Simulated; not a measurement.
# GaP (zincblende (110) film, 5 layers): the gap up the ladder of methods

Aim: the gap of GaP (zincblende (110) film, 5 layers) at several levels of theory on one structure, with the time that each takes.

Main program and level: unnamed code; density functionals, hybrids and G0W0, plane waves, PAW.

## (1) Set-up

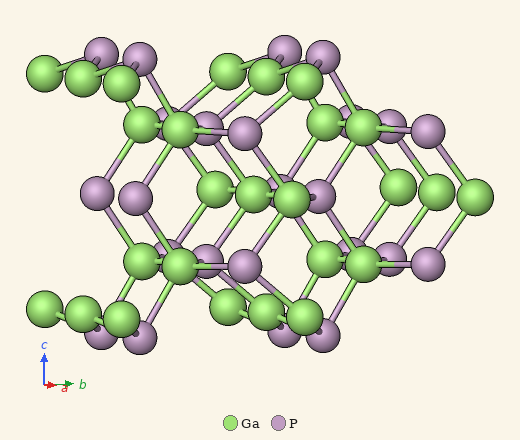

The starting structure, seen from the side, with the c axis up (gallium green, phosphorus pink). 2×2×1 cells are drawn. Some periodic images of atoms are drawn too.

The cell holds 10 atoms: 5 Ga and 5 P. Cell: a = 3.854 Å, b = 5.450 Å, c = 39.100 Å, α = 90.0°, β = 90.0°, γ = 90.0°. It derives from GaP. Vacuum lies along c.

The structure was relaxed with LDA (ions only). The runs that relaxed it are not among those shown. The default PAW set here is soft_2. Its files were made with PBE. The Coulomb interaction is cut off across the vacuum.

## (2) LDA on the 6×4×1 mesh

Levels along a band path, at the cheap level, show where the edges lie and whether the meshes to come will hold them.

This step: DFT, LDA, plane waves, PAW.

Input file input.yaml:

```yaml
crystal:
  lattice:
    - [3.8540855109, 0.0, 0.0]
    - [0.0, 5.4505, 0.0]
    - [0.0, 0.0, 39.1]
  atoms:
    - { symbol: Ga, position: [0.0, 0.0531789809, 0.414009429] }
    - { symbol: P, position: [0.5, 0.2578852108, 0.3983916418] }
    - { symbol: Ga, position: [0.5, 0.478742144, 0.4500694113] }
    - { symbol: P, position: [0.0, 0.7262558096, 0.4515372254] }
    - { symbol: Ga, position: [0.0, -0.0166443254, 0.5] }
    - { symbol: P, position: [0.5, 0.2345200346, 0.5] }
    - { symbol: Ga, position: [0.5, 0.478742144, 0.5499305887] }
    - { symbol: P, position: [0.0, 0.7262558096, 0.5484627746] }
    - { symbol: Ga, position: [0.0, 0.0531789809, 0.585990571] }
    - { symbol: P, position: [0.5, 0.2578852108, 0.6016083582] }
  periodic: [true, true, false]
kpoints:
  mp_grid: { grid: [6, 4, 1] }
  band_path:
    path: [[0, 0, 0], [0.5, 0, 0], [0.5, 0.5, 0], [0, 0.5, 0], [0, 0, 0]]
    npoints: 6
hamiltonian:
  xc: lda
scf:
  occupations: { method: fermi_dirac, width: 0.02 }
  n_extra_bands: 7
output:
  eigenvalues: true
  write_density: true
  write_potential: true
  elf: true
  volumetric_format: npy
```

On the command line:

```console
dft run input.yaml --threads 3 --pin off --max-ram 64512MiB --backend cuda --events-out ev --progress --plain --runs-dir out --devices 1 --max-vram 24GiB  # rebuilt from the run's record
```

Numbers of over 12 decimals in the logs are rounded to 6 here.

The program printed:

```text
scf.n_extra_bands = 7 over 45 filled bands (N_el = 90.0): the run solves 52 bands
GPUs: using 1 of 1 available (devices: 1).
Engine: dft, x86_64-unknown-linux-gnu
Pseudopotentials: kind: paw
Pseudopotential: Ga, paw, valence charge 13, recommended cutoff 420 eV (normal), Ga.paw
Pseudopotential: P, paw, valence charge 5, recommended cutoff 420 eV (normal), P.paw
Functional definition: SPW92
  exchange = slater_x
  correlation = pw_c
device memory: the entry about to start is reckoned to put 6.7 GiB on a device that reports 56.7 GiB free (of which the cap on the GPU budget leaves the run 24.0 GiB)
GPU FFT provider: cuFFT
GPU libraries: cuBLAS 13.8.2, cuFFT 12.4.0, cuSOLVER 12.3.4
Crystal: 10 atoms, lattice volume = 821.362 Å³
Basis set: ecut = 420 eV, 16081 PW (Γ)
Bands: 52, of which v1, the nominal top of the filled ones, is band 45 counted from 1 (44 counted from 0)
Symmetry: 4 space group operations
Space group: Pmm2 (ITA 25), of the structure as read, at distance tolerance 9.4e-5 Å
k-points: 12 of 24 (time reversal used)
Non-local potential: Ga, projectors of the file, l = 0: 2, l = 1: 2, l = 2: 3, l = 3: 1
Non-local potential: P, projectors of the file, l = 0: 2, l = 1: 2, l = 2: 2
PAW form: soft (Blöchl's): semilocal exchange-correlation on the pseudo side does not see the compensation charge
PAW frozen core: Ga, regenerated for the run's functional, and the local potential with it (the file was generated under x = pbe(κ = 0.804, μ = 0.219515), c = pbe(β = 0.066725))
PAW frozen core: P, regenerated for the run's functional, and the local potential with it (the file was generated under x = pbe(κ = 0.804, μ = 0.219515), c = pbe(β = 0.066725))
PAW one-centre angular grid: Ga, 590 points (default); XC on 64 Gauss nodes
PAW one-centre angular grid: P, 110 points (default); XC on 64 Gauss nodes
Initial density: superposition of atomic densities (neutral atoms: chi_scale 0, normalization atom), corrected by the library's trained network
Initial wavefunctions: pseudopotential atomic-orbital guess
GPU buffer pool allocated for 291600 grid points (all kernels)
GPU transforms: local potential and band sums: pruned to the plane-wave sphere, on 25×40×270
Functional: x = slater, c = lda
SCF iter   1: F=—  HF=-22166.198017 eV  |F-HF|=—  |Δ(HF+E_count)|=         —  Δρ=3.13e-3  dr2=8.12e-2  ethr=1.77e-3  ⟨swp⟩=13.2  Hψ=3724  notcnv=0  defer=1
preconditioner: auto → Resta (q_TF=auto, 1.887 Å⁻¹)  ε∞=1.9  [insulator: Δε(μ)=0.810 eV  Ē_g=13.114 eV  σ=0.020 eV  W_gap=1.00  n_scr=82 (ndim 8)  ℏωp=12.3 eV  f_vac=0.718  D(μ)=0.00/eV (n_scr^D=0)  ε∞_Penn≈1.9  vacuum switching on, ρ_ref=1.2e-2 e/Å³]
SCF iter   2: F=—  HF=-22166.176932 eV  |F-HF|=—  |Δ(HF+E_count)|=   2.11e-2  Δρ=1.44e-3  dr2=2.32e-2  ethr=9.03e-5  ⟨swp⟩=4.2  Hψ=1336  notcnv=0  defer=21
SCF iter   3: F=—  HF=-22166.176088 eV  |F-HF|=—  |Δ(HF+E_count)|=   8.44e-4  Δρ=7.06e-4  dr2=1.69e-2  ethr=2.58e-5  ⟨swp⟩=4.2  Hψ=1254  notcnv=0  defer=21
SCF iter   4: F=—  HF=-22166.173846 eV  |F-HF|=—  |Δ(HF+E_count)|=   2.24e-3  Δρ=2.54e-4  dr2=3.64e-4  ethr=1.88e-5  ⟨swp⟩=3.2  Hψ=858  notcnv=0  defer=21
SCF iter   5: F=—  HF=-22166.173710 eV  |F-HF|=—  |Δ(HF+E_count)|=   1.36e-4  Δρ=5.32e-5  dr2=2.34e-5  ethr=4.04e-7  ⟨swp⟩=3.6  Hψ=1608  notcnv=0  defer=21
SCF iter   6: F=—  HF=-22166.173918 eV  |F-HF|=—  |Δ(HF+E_count)|=   2.07e-4  Δρ=1.85e-5  dr2=3.15e-6  ethr=2.60e-8  ⟨swp⟩=2.7  Hψ=1382  notcnv=0  defer=21
SCF iter   7: F=—  HF=-22166.173918 eV  |F-HF|=—  |Δ(HF+E_count)|=   5.17e-8  Δρ=4.63e-6  dr2=3.40e-7  ethr=3.50e-9  ⟨swp⟩=2.7  Hψ=1430  notcnv=0  defer=21
SCF iter   8: F=-22166.173918 eV  HF=-22166.173918 eV  |F-HF|=1.38e-10  |Δ(HF+E_count)|=  5.09e-11  Δρ=1.68e-6  dr2=2.74e-8  ethr=1.11e-10  ⟨swp⟩=13.3  Hψ=2254  notcnv=0
SCF 1 converged in 8 iterations: F = -22166.173918 eV  dr2 = 2.74e-8
[...]
device memory: the entry about to start is reckoned to put 8.2 GiB on a device that reports 56.5 GiB free (of which the cap on the GPU budget leaves the run 23.9 GiB)
NSCF: frozen V_eff on 25 k-points, pencils in batches of 32, up to order 232
WARN: The output density's exchange-correlation potential varies sharply where the density is thin. Do not read a vacuum level from v_tot or v_xc, or from such a field of the output density. On a cell that repeats whose density bears no net charge and no dipole along the vacuum's axis use v_es (v_loc + v_h of the components); under efield.dipole_correction with no amplitude use v_es + v_field, which holds any externa [...]
SCF converged after 8 iterations
Free energy (F): -22166.173918 eV
Harris-Foulkes:  -22166.173918 eV  (|F-HF|=1.38e-10)
Internal energy: -22166.173918 eV  (E = F + TS)
E sigma→0 (E₀):  -22166.173918 eV
Fermi energy:    -5.117028 eV
--- Per-component energies (eV) ---
  E_band       = -1423.627238
  E_kinetic    = 929.888729
  E_local      = -248005.023384  (includes V_loc(G=0)·N_el)
  E_nonlocal   = 2308.512245
  E_hartree    = 123022.077539
  E_xc         = -648.205355
  E_vxc        = -594.974669  (∫ρ·V_xc dr)
  E_paw        = -12261.738358  (= ΣΔE_a)
  E_vpaw       = -2106.212965  (= ΣTr[D̂ρ^β])
  E_aug_tail   = -0.000581  (compensation charges beyond the density's cutoff)
  E_ewald      = 112479.086090
  E_core_change = 9.229157  (= ΣΔE_core)
  E_smearing   = -0.000000  (= −TS)
  E_closure    = -0.000000  (closes the sum)
  Σ components = -22166.173918   (vs F -22166.173918, Δ=0.00e0)
--- Band table (eV; the first three rows and the last of 12) ---
[... rows of the band table ...]
```

Run time: 5.8 s. Hardware: 1 × NVIDIA H100 80GB HBM3 (shared by 3 runs) with 3 threads of AMD EPYC 7R13 (Zen 3), shared host; peak memory 1.3 GiB.

Reading the cycles: dr2 is the Hartree energy of the density residual (eV), the measure of convergence; HF is the Harris–Foulkes estimate of the energy, which meets the free energy F at convergence.

This step gave:

| Quantity | Value |
| --- | --- |
| filled bands | 45 |
| gap | 0.8838 eV |
| valence top at | Γ |
| conduction bottom at | X |
| least direct gap | 1.487 eV |
| cell height | 39.1 Å |
| thickness between outer atoms | 7.946 Å |
| ionisation potential (top face) | 5.559 eV |
| electron affinity (top face) | 4.675 eV |

The gap is indirect, with the least direct gap 0.60 eV higher.

## (3) LDA+SOC on the 6×4×1 mesh

Spin-orbit coupling can split or shift the edges; a non-collinear run measures by how much.

This step: DFT, LDA with spin-orbit coupling, plane waves, PAW.

Changes to input.yaml since step 2:

```diff
@@ -20,4 +20,4 @@
   band_path:
-    path: [[0, 0, 0], [0.5, 0, 0], [0.5, 0.5, 0], [0, 0.5, 0], [0, 0, 0]]
-    npoints: 6
+    path: [[0.0, 0.0, 0.0], [0.5, 0.0, 0.0], [0.5, 0.5, 0.0], [0.0, 0.5, 0.0]]
+    npoints: 1
 hamiltonian:
@@ -26,8 +26,7 @@
   occupations: { method: fermi_dirac, width: 0.02 }
-  n_extra_bands: 7
+  n_extra_bands: 14
+magnetization:
+  noncollinear: true
+  spin_orbit: true
 output:
   eigenvalues: true
-  write_density: true
-  write_potential: true
-  elf: true
-  volumetric_format: npy
```

The program printed:

```text
[...]
GPUs: using 1 of 1 available (devices: 1).
[...]
non-collinear run that drives no moment, with spin-orbit: no starting moment large enough to seed its density (crystal.atoms[].spin), no starting occupations that ask for one, no magnetisation constraint and no magnetic field, so the semilocal B_xc is pinned to zero
[...]
GPU FFT provider: cuFFT
GPU libraries: cuBLAS 13.8.2, cuFFT 12.4.0, cuSOLVER 12.3.4
Crystal: 10 atoms, lattice volume = 821.362 Å³
Basis set: ecut = 420 eV, 16081 PW (Γ)
Bands: 104, of which v1, the nominal top of the filled ones, is band 90 counted from 1 (89 counted from 0)
Symmetry: 4 space group operations + 4 with time reversal
[...]
k-points: 12 of 24 (time reversal used)
Projection manifold: j_resolved (fully-relativistic pseudo-atomic orbitals)
[...]
GPU buffer pool allocated for 291600 grid points (all kernels)
[...]
Magnetization: |M| = 0.0000 μB,  M = (+0.0000, +0.0000, +0.0000) μB
Absolute magnetization: 0.0000 μB (∫|m|)
  site 0: m = (+0.0000, +0.0000, +0.0000) μB, |m| = 0.0000 μB  (R = 0.95 Å)
  site 1: m = (+0.0000, +0.0000, +0.0000) μB, |m| = 0.0000 μB  (R = 0.95 Å)
  site 2: m = (+0.0000, +0.0000, +0.0000) μB, |m| = 0.0000 μB  (R = 0.97 Å)
  site 3: m = (+0.0000, +0.0000, +0.0000) μB, |m| = 0.0000 μB  (R = 0.95 Å)
  site 4: m = (+0.0000, +0.0000, +0.0000) μB, |m| = 0.0000 μB  (R = 0.97 Å)
  site 5: m = (+0.0000, +0.0000, +0.0000) μB, |m| = 0.0000 μB  (R = 0.97 Å)
  site 6: m = (+0.0000, +0.0000, +0.0000) μB, |m| = 0.0000 μB  (R = 0.97 Å)
  site 7: m = (+0.0000, +0.0000, +0.0000) μB, |m| = 0.0000 μB  (R = 0.95 Å)
  site 8: m = (+0.0000, +0.0000, +0.0000) μB, |m| = 0.0000 μB  (R = 0.95 Å)
  site 9: m = (+0.0000, +0.0000, +0.0000) μB, |m| = 0.0000 μB  (R = 0.95 Å)
Free energy (F): -22166.557819 eV
[...]
Internal energy: -22166.557819 eV  (E = F + TS)
E sigma→0 (E₀):  -22166.557819 eV
Fermi energy:    -5.116401 eV
[...]
--- Band table (eV; the first three rows and the last of 12) ---
[... rows of the band table ...]
[key lines of the parts left out:]
SCF converged after 10 iterations
```

Wall time 7.3 s (1 × NVIDIA H100 80GB HBM3 (shared by 3 runs) with 3 threads); peak memory 1.4 GiB.

Numbers from this step:

```yaml
gap: 0.8820 eV
valence_top_at: Γ
conduction_bottom_at: X
least_direct_gap: 1.487 eV
cell_height: 39.1 Å
thickness_between_outer_atoms: 7.946 Å
ionisation_potential_top_face: 5.557 eV
electron_affinity_top_face: 4.675 eV
```

The gap is that of LDA.

## (4) HSE06 on the 6×4×1 mesh

HSE06 mixes in a quarter of exact exchange at short range. Exchange couples all pairs of k points, which makes a full band path dear, so levels are read on the mesh and at chosen points.

This step: DFT, HSE06, plane waves, PAW.

Changes to input.yaml since step 3:

```diff
@@ -23,10 +23,11 @@
 hamiltonian:
-  xc: lda
+  xc: hse06
 scf:
-  occupations: { method: fermi_dirac, width: 0.02 }
-  n_extra_bands: 14
-magnetization:
-  noncollinear: true
-  spin_orbit: true
+  occupations: { method: fixed }
+  n_extra_bands: 7
 output:
   eigenvalues: true
+  write_density: true
+  write_potential: true
+  elf: true
+  volumetric_format: npy
```

The program printed:

```text
[...]
GPUs: using 1 of 1 available (devices: 1).
[...]
davidson cushion auto → on  (no smearing: the cushion is to keep the highest requested band from converging to the state above it; pin scf.eigensolver.cushion to override)
[...]
GPU FFT provider: cuFFT
GPU libraries: cuBLAS 13.8.2, cuFFT 12.4.0, cuSOLVER 12.3.4
Crystal: 10 atoms, lattice volume = 821.362 Å³
Basis set: ecut = 420 eV, 16081 PW (Γ)
[...]
Free energy (F): -22700.738606 eV
Frozen-core exchange: fock
[...]
Internal energy: -22700.738606 eV  (E = F + TS)
E sigma→0 (E₀):  -22700.738606 eV
Fermi energy:    -5.871019 eV
[...]
--- Band table (eV; the first three rows and the last of 12) ---
[... rows of the band table ...]
  the weakly bound empty levels are not read free of the cell's end (exact_exchange)
```

Elapsed: 59 s, on 1 × NVIDIA H100 80GB HBM3 (shared by 3 runs) with 3 threads; peak memory 2.4 GiB; 1.7 min of CPU time.

Numbers from this step:

```
gap                             : 1.611 eV
valence top at                  : Γ
conduction bottom at            : X
least direct gap                : 2.249 eV
ionisation potential (top face) : 5.871 eV
electron affinity (top face)    : 4.260 eV
```

The gap stands +0.73 eV against LDA.

## (5) G0W0@LDA, 6×4×1 mesh, 866 empty bands, screening to 60 eV

Now the one-shot GW correction: screening in the RPA, then the self-energy of the levels asked for.

This step: G0W0 on LDA, plane waves, PAW.

Changes to input.yaml since step 4:

```diff
@@ -19,15 +19,12 @@
   mp_grid: { grid: [6, 4, 1] }
-  band_path:
-    path: [[0.0, 0.0, 0.0], [0.5, 0.0, 0.0], [0.5, 0.5, 0.0], [0.0, 0.5, 0.0]]
-    npoints: 1
 hamiltonian:
-  xc: hse06
+  xc: lda
 scf:
   occupations: { method: fixed }
-  n_extra_bands: 7
-output:
-  eigenvalues: true
-  write_density: true
-  write_potential: true
-  elf: true
-  volumetric_format: npy
+  convergence: { dr2_threshold: 1.0e-10 }
+gw:
+  n_empty_bands: 866
+  ecut_chi: 60.0
+  qp_bands: [v2, c2]
+  qp_kpoints: band_edges
+  screening: { model: contour_deformation }
```

The program printed:

```text
GPUs: using 1 of 1 available (devices: 1).
[...]
GPU FFT provider: cuFFT
GPU libraries: cuBLAS 13.8.2, cuFFT 12.4.0, cuSOLVER 12.3.4
Crystal: 10 atoms, lattice volume = 821.362 Å³
Basis set: ecut = 420 eV, 16081 PW (Γ)
Bands: 55, of which v1, the nominal top of the filled ones, is band 45 counted from 1 (44 counted from 0)
[... 1 set-up line as in the run before ...]
[...]
k-points: 12 of 24 (time reversal used)
[...]
1    47     -3.5116    -8.9634    -3.5711   -13.3225  0.7525    -2.7068    -2.7237  root
[...]
11    44     -6.2612   -15.7924     1.5996   -13.8736  0.7272    -6.5831    -6.5804  root
    11    45     -6.0083   -15.5142     1.6652   -13.5119  0.7182    -6.3485    -6.3453  root
    11    46     -4.2182    -7.9036    -3.4308   -12.0365  0.7568    -3.5036    -3.5162  root
    11    47     -3.0824    -7.5360    -3.7504   -11.9248  0.7321    -2.4279    -2.4440  root
[key lines of the parts left out:]
SCF converged after 11 iterations
Free energy (F): -22166.173918 eV
Fermi energy:    -5.558998 eV
```

Elapsed: 67 s, on 1 × NVIDIA H100 80GB HBM3 (shared by 3 runs) with 3 threads; peak memory 6.1 GiB.

Numbers from this step:

```yaml
bands_summed: 911
plane_waves_in_the_screening_matrix: 887
g0w0_gap_on_the_mesh: 1.653 eV
k_of_the_valence_top: 0, 0, 0
k_of_the_conduction_bottom: -0.5, 0, 0
starting_gap_on_the_mesh: 0.8838 eV
least_direct_g0w0_gap_on_the_computed_points: 2.367 eV
```

The gap on the mesh goes from 0.88 eV to 1.65 eV, a correction of +0.77 eV. Between the two edge states, bare exchange in place of the xc potential would open the gap by 5.24 eV, and correlation takes back 4.47 eV.

## (6) All levels together

Times are wall times on 1 × NVIDIA H100 80GB HBM3 (shared by 3 runs) with 3 threads of AMD EPYC 7R13 (Zen 3), shared host, good to a factor of about two. G0W0 rows are gaps on the mesh, lowered by the amount that the mesh misses the start's edges, a rough step that assumes the same correction there, and left as they are where G0W0 moved an edge. Each GW time includes its own self-consistent start, and the row with a band path holds that path's cost.

```
   level   mesh  empty bands, cutoff  gap (eV)  least direct gap (eV)   time
     LDA  6×4×1                    -      0.88                   1.49  5.8 s
 LDA+SOC  6×4×1                    -      0.88                   1.49  7.3 s
   HSE06  6×4×1                    -      1.61                   2.25   59 s
G0W0@LDA  6×4×1           866, 60 eV      1.65                      -   67 s
```

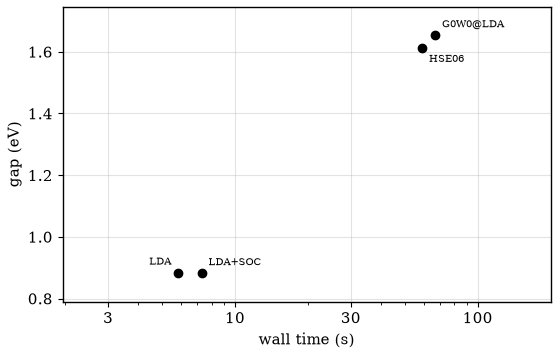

Gap against wall time for each level.

## (7) Outcome

```
LDA              : 0.88 eV
LDA+SOC          : 0.88 eV
HSE06            : 1.61 eV
G0W0@LDA         : 1.65 eV (911 bands)
how G0W0 is read : gap on the mesh, lowered by the amount that the mesh misses the start's edges, a rough step that assumes the same correction there
known limits     : not at the basis limit; coarse mesh for a sheet; no spin-orbit coupling
```

**Reading.** The lowest rung within 0.25 eV of G0W0@LDA is HSE06 (1.61 eV). Of the functionals, HSE06 lies nearest G0W0@LDA (−0.04 eV). Spin-orbit coupling changes the LDA gap by −0.002 eV; only rows marked SOC hold it. Bands and cutoff are finite, so the gap is not at the basis limit. The miss can reach some tenths of an eV and take either sign; the mesh is an error of its own. In a film the band edges may be surface states, so its gap need not approach the bulk's. At these cutoffs the gaps of films stand short of the band limit, often by tenths of an eV, while the trend with thickness is less touched. The mesh in the plane is coarse for a sheet; gap and any exciton binding can still move on denser ones.

[Paths, hosts, dates, memory and timing lines, banners, echoed tables and standing remarks are left out of the program output.]

[Logs are printed without paths, hosts, clocks, repeated set-up lines and the standing remarks that a program may print on its own settings, such as how far it seeks lower states.]

[Runs of the session that timed out or met a known fault of the program may be left out.]

[Cells called generated may have been cut or substituted from an entry of the Crystallography Open Database or the Materials Project.]

[Hosts, paths, dates, database ids (printed as entryN), source tags and the programs' standing remarks are cut or masked in the printed files.]
